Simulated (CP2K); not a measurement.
**GaHClOF (SMILES [OH][Ga]([F])[Cl]): GFN2-xTB**

What is the energy difference between two shapes of GaHClOF at GFN2-xTB? 

The results are computed with CP2K 2026.2.

### 1 The system as given

GaHClOF: 5 atoms, total charge 0, spin state singlet. As SMILES, `[OH][Ga]([F])[Cl]`. The shape is that of a PBE0-D4/def2-TZVP optimisation. This is one conformer, not always the lowest.

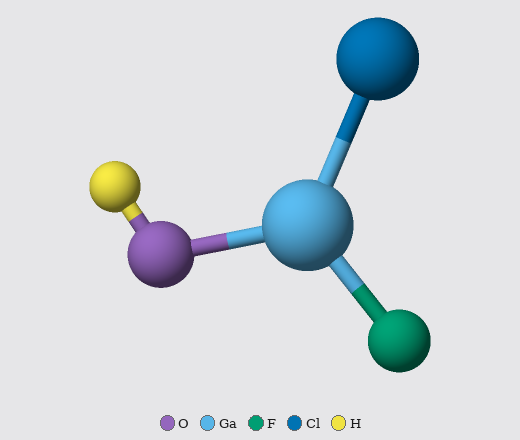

The structure, seen from a chosen angle (oxygen purple, gallium blue, fluorine teal, chlorine blue, hydrogen yellow).

### 2 Energy and forces at GFN2-xTB

Contents of run.inp:

```
&GLOBAL
   PROJECT_NAME run
   RUN_TYPE ENERGY_FORCE
   PRINT_LEVEL MEDIUM
&END GLOBAL

&FORCE_EVAL
   METHOD QS
   &DFT
      CHARGE 0
      MULTIPLICITY 1
      # Quickstep
      &QS
         METHOD XTB
         EPS_DEFAULT 1.0E-10
         &XTB
            GFN_TYPE TBLITE
            &TBLITE
               METHOD GFN2
            &END TBLITE
            CHECK_ATOMIC_CHARGES F
         &END XTB
      &END QS
      &POISSON
         PERIODIC NONE
         POISSON_SOLVER ANALYTIC
      &END POISSON
      &SCF
         SCF_GUESS ATOMIC
         EPS_SCF 1.0E-07
         MAX_SCF 150
         ADDED_MOS 8
         &DIAGONALIZATION
            ALGORITHM STANDARD
         &END DIAGONALIZATION
         &MIXING
            METHOD DIRECT_P_MIXING
            ALPHA 0.4
         &END MIXING
      &END SCF
      &PRINT
         &MOMENTS
            PERIODIC F
            REFERENCE COM
            MAX_MOMENT 1
         &END MOMENTS
         &MO ON
            ENERGIES T
            OCCUPATION_NUMBERS T
            NDIGITS 6
            &EACH
               QS_SCF 0
            &END EACH
            ADD_LAST NUMERIC
         &END MO
         &HIRSHFELD OFF
         &END HIRSHFELD
      &END PRINT
   &END DFT
   &SUBSYS
      &CELL
         ABC [angstrom] 17.4 19.1 19.6
         PERIODIC NONE
      &END CELL
      &COORD
         O     -0.411400    -1.212900     0.567400
         Ga     0.024700     0.194000    -0.397200
         F     -0.341800     0.143700    -2.089800
         Cl     0.960300     1.923100     0.382300
         H     -0.182000    -1.121400     1.495800
      &END COORD
      &TOPOLOGY
         &CENTER_COORDINATES
         &END CENTER_COORDINATES
      &END TOPOLOGY
   &END SUBSYS
   &PRINT
      &FORCES ON
      &END FORCES
   &END PRINT
&END FORCE_EVAL
```

Started as:

```console
$ OMP_NUM_THREADS=1 cp2k.psmp -i run.inp > run.out 2>&1
```

Standard output:

```text
CP2K| version string:                                       CP2K version 2026.2
[...]
 GLOBAL| Method name                                                        CP2K
[...]
 GLOBAL| Run type                                                   ENERGY_FORCE
[...]
                             - Atoms:                                          5
[...]
                             - Spherical basis functions:                     27
[...]
 Number of electrons:                                                         24
[...]
  *** SCF run converged in    19 steps ***
[...]
  Fermi energy:                                                -0.36809599258559
[...]
 TB_DIPOLE| Moment [Debye]          0.86453653       0.52945879       3.08693646
 TB_DIPOLE| Derivative [a.u.]       0.00000000       0.00000000       0.00000000
[...]
 ENERGY| Total FORCE_EVAL ( QS ) energy [hartree]            -15.203228258344593
 FORCES| Atomic forces [hartree/bohr]
 FORCES|   Atom     x               y               z               |f|
 FORCES|      1  2.18702936E-03  5.68067506E-03 -1.77404237E-03   6.34037798E-03
 FORCES|      2  3.15784620E-03  4.31866552E-03  5.95882767E-03   8.00815158E-03
 FORCES|      3 -1.11573612E-03 -1.60874093E-03 -1.92803564E-03   2.74776925E-03
 FORCES|      4 -3.22228235E-03 -6.22834353E-03 -2.07161088E-03   7.31210902E-03
 FORCES|      5 -1.00685709E-03 -2.16225613E-03 -1.85138793E-04   2.39236058E-03
 FORCES| Sum    -2.29850861E-17  2.51534904E-17  5.58635169E-17
 FORCES| Total atomic force                                       6.54350425E-17
[...]
```

Wall time 0.49 s (1 thread of Arm Neoverse N1, shared host); peak memory 0.14 GiB.

### 3 The distorted shape

Contents of calc.inp:

```
&GLOBAL
   PROJECT_NAME calc
   RUN_TYPE ENERGY_FORCE
   PRINT_LEVEL MEDIUM
&END

&FORCE_EVAL
   METHOD QUICKSTEP
   &DFT
      # Quickstep
      &QS
         METHOD XTB
         EPS_DEFAULT 1.0E-10
         &XTB
            GFN_TYPE TBLITE
            &TBLITE
               METHOD GFN2
            &END
            CHECK_ATOMIC_CHARGES F
         &END
      &END
      &POISSON
         PERIODIC NONE
         POISSON_SOLVER ANALYTIC
      &END
      # SCF settings
      &SCF
         SCF_GUESS ATOMIC
         EPS_SCF 1.0E-07
         MAX_SCF 150
         ADDED_MOS 8
         &DIAGONALIZATION
            ALGORITHM STANDARD
         &END
         &MIXING
            METHOD DIRECT_P_MIXING
            ALPHA 0.4
         &END
      &END
      &PRINT
         &MOMENTS
            PERIODIC F
            REFERENCE COM
            MAX_MOMENT 1
         &END
         &MO ON
            ENERGIES T
            OCCUPATION_NUMBERS T
            NDIGITS 6
            &EACH
               QS_SCF 0
            &END
            ADD_LAST NUMERIC
         &END
         &HIRSHFELD OFF
         &END
      &END
   &END
   # atoms, cell and kinds
   &SUBSYS
      # box in angstrom
      &CELL
         ABC 17.3 19.4 19.6
         PERIODIC NONE
      &END
      &COORD
         O     -0.348340    -1.307451     0.496766
         Ga     0.108300     0.195900    -0.421754
         F     -0.333391     0.151530    -2.075361
         Cl     0.909754     2.042786     0.422913
         H     -0.098476    -1.113967     1.512893
      &END
      &TOPOLOGY
         &CENTER_COORDINATES
         &END
      &END
   &END
   # extra output
   &PRINT
      &FORCES ON
      &END
   &END
&END
```

Started as:

```console
$ OMP_NUM_THREADS=1 cp2k.psmp calc.inp > calc.out
```

Standard output:

```text
CP2K| version string:                                       CP2K version 2026.2
[...]
 GLOBAL| Method name                                                        CP2K
[...]
 GLOBAL| Run type                                                   ENERGY_FORCE
[...]
                             - Atoms:                                          5
[...]
                             - Spherical basis functions:                     27
[...]
 Number of electrons:                                                         24
[...]
  *** SCF run converged in    21 steps ***
[...]
  Fermi energy:                                                -0.37622910859914
[...]
 TB_DIPOLE| Moment [Debye]          0.87155726       0.52440812       3.13888951
 TB_DIPOLE| Derivative [a.u.]       0.00000000       0.00000000       0.00000000
[...]
 ENERGY| Total FORCE_EVAL ( QS ) energy [hartree]            -15.192392420316040
 FORCES| Atomic forces [hartree/bohr]
 FORCES|   Atom     x               y               z               |f|
 FORCES|      1  2.13112885E-02  2.90495380E-02  5.05114057E-02   6.20439262E-02
 FORCES|      2  1.17833296E-03  3.87058204E-03  1.94431620E-02   1.98596682E-02
 FORCES|      3 -9.58071230E-04 -6.16026326E-04 -7.98050145E-03   8.06137657E-03
 FORCES|      4 -6.47272524E-03 -1.77655778E-02 -6.66100682E-03   2.00469683E-02
 FORCES|      5 -1.50588250E-02 -1.45385159E-02 -5.53130594E-02   5.91411125E-02
 FORCES| Sum     1.73472348E-18 -8.67361738E-18  9.02056208E-17
 FORCES| Total atomic force                                       9.06382641E-17
[...]
```

Wall time 0.49 s (1 thread of Arm Neoverse N1, shared host); peak memory 0.14 GiB.

### 4 Summary of results

Level: GFN2-xTB.

```
                                                  quantity         value
                                 first shape: total energy  -15.20323 Eh
    first shape: dipole moment (from atomic charges alone)        3.25 D
                                  first shape: HOMO energy     -13.03 eV
                                  first shape: LUMO energy      -9.12 eV
                                first shape: HOMO–LUMO gap       3.91 eV
                     first shape: largest force on an atom    0.412 eV/Å
                             distorted shape: total energy  -15.19239 Eh
distorted shape: dipole moment (from atomic charges alone)        3.30 D
                              distorted shape: HOMO energy     -12.96 eV
                              distorted shape: LUMO energy      -9.34 eV
                            distorted shape: HOMO–LUMO gap       3.62 eV
                 distorted shape: largest force on an atom    3.190 eV/Å
                    energy change with the atoms displaced      0.295 eV
```

What this shows: With the atoms displaced the energy rises by 0.29 eV (6.8 kcal/mol). The first shape isn't relaxed at this level, so the change isn't measured from a minimum. The largest force (first shape) is 0.41 eV/Å: the shape isn't a stationary point for this species at this level. The dipole (first shape) comes from point charges on the atoms alone, without atomic dipoles, so it is partial. The dipole (distorted shape) comes from point charges on the atoms alone, without atomic dipoles, so it is partial.
